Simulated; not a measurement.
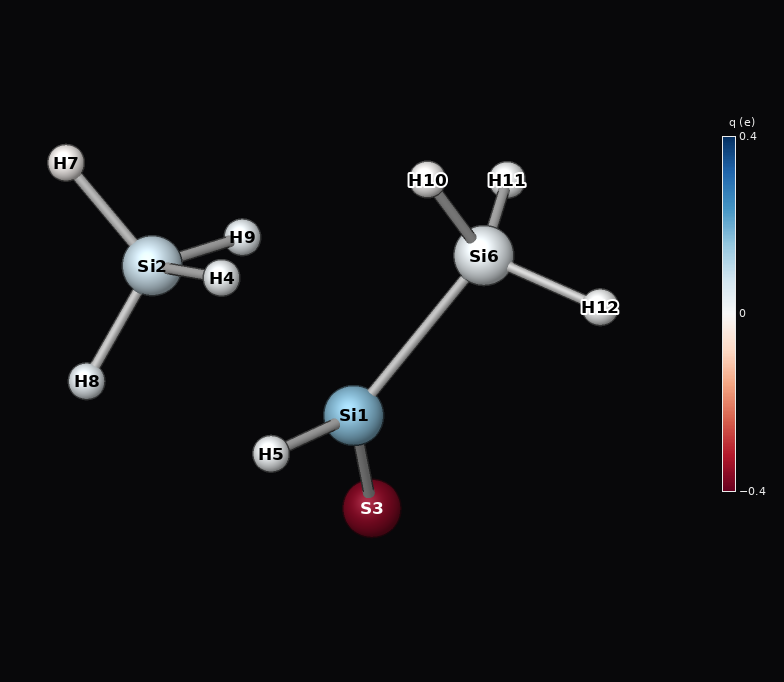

Atoms are coloured by their Mulliken charges. Computed geometry: PBE0-D4/def2-TZVP optimisation. No frequency run is at hand to confirm it as a minimum. Method: RKS PBE0-D4/def2-TZVP.

List the Mulliken charges.

| atom | value (e) |
| --- | --- |
| Si1 | 0.17 |
| Si2 | 0.08 |
| S3 | −0.37 |
| H4 | 0.02 |
| H5 | 0.01 |
| Si6 | 0.03 |
| H7 | −0.01 |
| H8 | 0.03 |
| H9 | 0.03 |
| H10 | 0.00 |
| H11 | 0.01 |
| H12 | 0.00 |

Mulliken values depend strongly on the basis set and can even reverse the polarity of a bond.

The PBE0-D4/def2-TZVP run behind this (12 atoms in its input) needed 7.9 min (wall time) on 4 threads of Intel Xeon at 2.7 GHz. The host was shared with other jobs. The program was a development build.
